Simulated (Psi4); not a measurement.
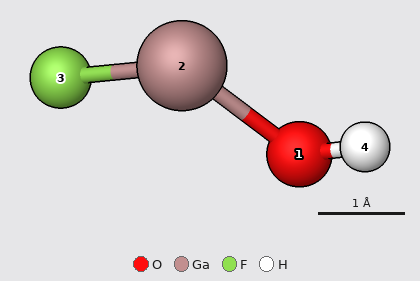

Figure 1. The structure as given in the input (ball-and-stick view, seen at an oblique angle; atoms are numbered from 1 in the order of the input). Sticks mark near contacts.

## Polarizability calculation of GaHOF (part 1 of 2)

The run: polarizability calculation of GaHOF, multiplicity 2, SMILES [OH][Ga][F]. Method and program: BP86/aug-pcseg-3, UKS (Psi4 1.11).

The geometry comes from this level: PBE0-D4/def2-TZVP.

## Input (run.py)
```python
import psi4

psi4.set_memory(1600000000)
psi4.set_num_threads(1)
psi4.core.set_output_file('output.dat', False)

m = psi4.geometry("""
0 2
O     -0.928500     0.061200    -0.333300
Ga     0.802400     0.214300     0.117400
F      1.450100    -1.148000     1.023000
H     -1.268400     0.812300    -0.827400
symmetry c1
""")

psi4.set_options(dict(reference='uks', puream=True, scf_type='df', dft_radial_points=99, dft_spherical_points=590, maxiter=150))

e_tot = psi4.properties("bp86/aug-pcseg-3", properties=['dipole_polarizabilities'], molecule=m)
print(f'total energy {e_tot:.8f} hartree = {e_tot * 27.211386:.5f} eV')
for k, v in sorted(psi4.core.scalar_variables().items()):
    print(f'{k:45s} {v:18.10f}')
```

Machine: 1 thread of Intel Xeon (Granite Rapids), 16 GiB of memory available, shared host.

Run as:
```bash
python run.py
```

## The program's output
```
=> Loading Basis Set <=

    Name: AUG-PCSEG-3
    Role: ORBITAL
    Keyword: BASIS

         ---------------------------------------------------------
                                   SCF
                              UKS Reference
                        1 Threads,   1525 MiB Core
         ---------------------------------------------------------

  ==> Geometry <==

    Molecular point group: c1
    Full point group: C1

    Geometry (in Angstrom), charge = 0, multiplicity = 2:

       Center              X                  Y                   Z               Mass
    ------------   -----------------  -----------------  -----------------  -----------------
         O           -1.564428231162     0.111157451881    -0.536892088272    15.994914619570
         GA           0.166471768838     0.264257451881    -0.086192088272    68.925573500000
         F            0.814171768838    -1.098042548119     0.819407911728    18.998403162730
         H           -1.904328231162     0.862257451881    -1.030992088272     1.007825032230

  Running in c1 symmetry.

  Rotational constants: A =      0.79297  B =      0.20150  C =      0.16067 [cm^-1]
  Rotational constants: A =  23772.68561  B =   6040.67142  C =   4816.73307 [MHz]
  Nuclear repulsion =  182.368867515434545

  Charge       = 0
  Multiplicity = 2
  Electrons    = 49
  Nalpha       = 25
  Nbeta        = 24

  ==> Algorithm <==

  SCF Algorithm Type is DF.
  DIIS enabled.
  MOM disabled.
  Fractional occupation disabled.
  Guess Type is SAD.
  Energy threshold   = 1.00e-06
  Density threshold  = 1.00e-06
  Integral threshold = 1.00e-12

  ==> Primary Basis <==

  Basis Set: AUG-PCSEG-3
    Blend: AUG-PCSEG-3
    Number of shells: 82
    Number of basis functions: 312
    Number of Cartesian functions: 399
    Spherical Harmonics?: true
    Max angular momentum: 4

  ==> DFT Potential <==

   => LibXC <=

    Version 7.1.2

   => Composite Functional: BP86 <=

    BP86 GGA Exchange-Correlation Functional

    Deriv               =              1
    GGA                 =           TRUE
    Meta                =          FALSE

    Exchange Hybrid     =          FALSE
    MP2 Hybrid          =          FALSE

   => Exchange Functionals <=

    1.0000     XC_GGA_X_B88

   => Correlation Functionals <=

    1.0000     XC_GGA_C_P86

   => LibXC Density Thresholds  <==

    XC_GGA_C_P86:  1.00E-15
    XC_GGA_X_B88:  1.00E-15

   => Molecular Quadrature <=

    Radial Scheme          =       TREUTLER
    Pruning Scheme         =           NONE
    Nuclear Scheme         =       TREUTLER

    Blocking Scheme        =         OCTREE
    BS radius alpha        =              1
    Pruning alpha          =              1
    Radial Points          =             99
    Spherical Points       =            590
    Total Points           =         228648
    Total Blocks           =           1727
    Max Points             =            256
    Max Functions          =            301
    Weights Tolerance      =       1.00E-15

   => Loading Basis Set <=

    Name: (AUG-PCSEG-3 AUX)
    Role: JKFIT
    Keyword: DF_BASIS_SCF

  ==> Integral Setup <==

  DFHelper Memory: AOs need 0.335 GiB; user supplied 0.335 GiB.
  SCF_SUBTYPE=INCORE selected. In-core MEM_DF algorithm will be used.
  Using in-core AOs.

  ==> MemDFJK: Density-Fitted J/K Matrices <==

    J tasked:                   Yes
    K tasked:                    No
    wK tasked:                   No
    Memory [MiB]:               342
    Algorithm:                 Core
    Schwarz Cutoff:           1E-12
    Mask sparsity (%):       2.8826
    Fitting Condition:        1E-10

   => Auxiliary Basis Set <=

  Basis Set: (AUG-PCSEG-3 AUX)
    Blend: DEF2-UNIVERSAL-JKFIT
    Number of shells: 116
    Number of basis functions: 438
    Number of Cartesian functions: 577
    Spherical Harmonics?: true
    Max angular momentum: 5

  Cached 33.4% of DFT collocation blocks in 0.543 [GiB].

  Minimum eigenvalue in the overlap matrix is 6.5159936471E-06.
  Reciprocal condition number of the overlap matrix is 7.3420823327E-07.
    Using symmetric orthogonalization.

  ==> Pre-Iterations <==

  SCF Guess: Superposition of Atomic Densities via on-the-fly atomic UHF (no occupation information).

   -------------------------
    Irrep   Nso     Nmo
   -------------------------
     A        312     312
   -------------------------
    Total     312     312
   -------------------------

  ==> Iterations <==

                           Total Energy        Delta E     RMS |[F,P]|

   @DF-UKS iter SAD: -2097.63986968913878   -2.09764e+03   0.00000e+00
   @DF-UKS iter   1: -2098.98917917299559   -1.34931e+00   9.95136e-03 DIIS/ADIIS
   @DF-UKS iter   2: -2040.04710344401565    5.89421e+01   3.09002e-02 DIIS/ADIIS
   @DF-UKS iter   3: -2099.61586889985210   -5.95688e+01   5.43762e-03 DIIS/ADIIS
   @DF-UKS iter   4: -2099.79404791560637   -1.78179e-01   5.84429e-03 DIIS/ADIIS
   @DF-UKS iter   5: -2100.90629803403544   -1.11225e+00   1.40663e-03 DIIS/ADIIS
   @DF-UKS iter   6: -2100.82969868379087    7.65994e-02   2.13793e-03 DIIS/ADIIS
   @DF-UKS iter   7: -2100.96977911695103   -1.40080e-01   4.58787e-04 DIIS/ADIIS
   @DF-UKS iter   8: -2100.97955355055683   -9.77443e-03   4.57922e-05 DIIS
   @DF-UKS iter   9: -2100.97962639092611   -7.28404e-05   1.67518e-05 DIIS
   @DF-UKS iter  10: -2100.97963626350429   -9.87258e-06   2.33446e-06 DIIS
   @DF-UKS iter  11: -2100.97963649816484   -2.34661e-07   8.00666e-07 DIIS
  Energy and wave function converged.

  ==> Post-Iterations <==

   Electrons on quadrature grid:
      Nalpha   =   25.0000001570 ; deviation = 1.570e-07
      Nbeta    =   24.0000001548 ; deviation = 1.548e-07
      Ntotal   =   49.0000003119 ; deviation = 3.119e-07

   @Spin Contamination Metric:   1.920157962E-03
   @S^2 Expected:                7.500000000E-01
   @S^2 Observed:                7.519201580E-01
   @S   Expected:                5.000000000E-01
   @S   Observed:                5.000000000E-01

    Orbital Energies [Eh]
    ---------------------

    Alpha Occupied:

       1A   -370.969897     2A    -45.299465     3A    -40.136094
       4A    -40.133827     5A    -40.132104     6A    -24.243689
       7A    -18.794328     8A     -5.287109     9A     -3.618754
      10A     -3.612919    11A     -3.608458    12A     -1.042680
      13A     -0.926044    14A     -0.755419    15A     -0.755243
      16A     -0.752510    17A     -0.747034    18A     -0.745941
      19A     -0.471968    20A     -0.398282    21A     -0.347759
      22A     -0.341790    23A     -0.336138    24A     -0.296577
      25A     -0.220777

    Alpha Virtual:

      26A     -0.079672    27A     -0.030480    28A     -0.014581
      29A     -0.001408    30A      0.010013    31A      0.020432
      32A      0.023243    33A      0.030631    34A      0.044415
      35A      0.046763    36A      0.048078    37A      0.052654
      38A      0.054689    39A      0.070639    40A      0.075648
      41A      0.085540    42A      0.091880    43A      0.100204
      44A      0.102423    45A      0.106223    46A      0.113345
      47A      0.124116    48A      0.126901    49A      0.130678
      50A      0.137838    51A      0.138369    52A      0.153421
      53A      0.162029    54A      0.163200    55A      0.168586
      56A      0.171634    57A      0.175150    58A      0.182512
      59A      0.189141    60A      0.190305    61A      0.198765
      62A      0.207050    63A      0.221110    64A      0.223388
      65A      0.227084    66A      0.234385    67A      0.237267
      68A      0.245420    69A      0.255429    70A      0.268590
      71A      0.280592    72A      0.287445    73A      0.292533
      74A      0.294552    75A      0.297150    76A      0.311130
      77A      0.315692    78A      0.317036    79A      0.320490
      80A      0.337922    81A      0.352129    82A      0.357445
      83A      0.360671    84A      0.383946    85A      0.386116
      86A      0.390884    87A      0.410192    88A      0.414905
      89A      0.421811    90A      0.434893    91A      0.436012
      92A      0.448081    93A      0.451897    94A      0.466390
      95A      0.468836    96A      0.485207    97A      0.490976
      98A      0.510372    99A      0.532538   100A      0.553438
     101A      0.558171   102A      0.560189   103A      0.564930
     104A      0.575931   105A      0.585339   106A      0.599471
     107A      0.611120   108A      0.622793   109A      0.623802
     110A      0.648058   111A      0.649236   112A      0.674621
     113A      0.693369   114A      0.694102   115A      0.697191
     116A      0.708317   117A      0.715477   118A      0.728610
     119A      0.755523   120A      0.772639   121A      0.793208
     122A      0.809295   123A      0.817640   124A      0.818182
     125A      0.834121   126A      0.846848   127A      0.850813
     128A      0.852693   129A      0.871635   130A      0.877965
     131A      0.891518   132A      0.892154   133A      0.921613
     134A      0.934202   135A      0.967481   136A      0.987312
     137A      0.991068   138A      1.004066   139A      1.010317
     140A      1.015995   141A      1.037978   142A      1.057414
     143A      1.075004   144A      1.089389   145A      1.116515
     146A      1.126984   147A      1.136437   148A      1.149339
     149A      1.177099   150A      1.201332   151A      1.208510
     152A      1.233966   153A      1.242300   154A      1.264200
     155A      1.276531   156A      1.286521   157A      1.317550
     158A      1.347310   159A      1.359013   160A      1.371043
     161A      1.374923   162A      1.409150   163A      1.414425
     164A      1.450217   165A      1.470426   166A      1.510254
     167A      1.522704   168A      1.543518   169A      1.606455
     170A      1.631877   171A      1.655449   172A      1.670854
     173A      1.746033   174A      1.770376   175A      1.853775
     176A      1.898285   177A      1.921507   178A      1.944351
     179A      1.996201   180A      2.026469   181A      2.033252
     182A      2.080434   183A      2.108227   184A      2.147666
     185A      2.206476   186A      2.230138   187A      2.284786
     188A      2.290870   189A      2.331935   190A      2.392037
     191A      2.404067   192A      2.412318   193A      2.534379
     194A      2.625350   195A      2.647911   196A      2.712435
     197A      2.765700   198A      2.781402   199A      2.807863
     200A      2.962312   201A      3.000173   202A      3.091915
     203A      3.120930   204A      3.157857   205A      3.160499
     206A      3.291318   207A      3.308778   208A      3.359144
     209A      3.424989   210A      3.512603   211A      3.512742
     212A      3.543647   213A      3.551633   214A      3.572977
     215A      3.622461   216A      3.630805   217A      3.676368
     218A      3.723076   219A      3.755146   220A      3.794289
     221A      3.802734   222A      3.832901   223A      3.912654
     224A      3.994013   225A      4.073867   226A      4.097217
     227A      4.174046   228A      4.257122   229A      4.270389
     230A      4.291697   231A      4.406985   232A      4.451385
     233A      4.526698   234A      4.592175   235A      4.632244
     236A      4.724295   237A      4.802732   238A      5.111034
     239A      5.138672   240A      5.336354   241A      5.423712
     242A      6.414291   243A      6.877142   244A      6.906941
     245A      7.018652   246A      7.091328   247A      7.195148
     248A      7.205539   249A      7.354506   250A      7.440061
     251A      7.504182   252A      7.519329   253A      7.619808
     254A      7.650530   255A      7.658854   256A      8.109233
     257A      8.126449   258A      8.149473   259A      8.152048
     260A      8.160049   261A      8.161534   262A      8.193237
     263A      8.197734   264A      8.219418   265A      8.227462
     266A      8.249157   267A      8.550074   268A      8.557750
     269A      8.587658   270A      8.645787   271A      8.668712
```

The Psi4 run behind this (4 atoms in its input) took 4 min on one thread of Intel Xeon 6975P-C (Granite Rapids). The machine was shared, so the time is rough.
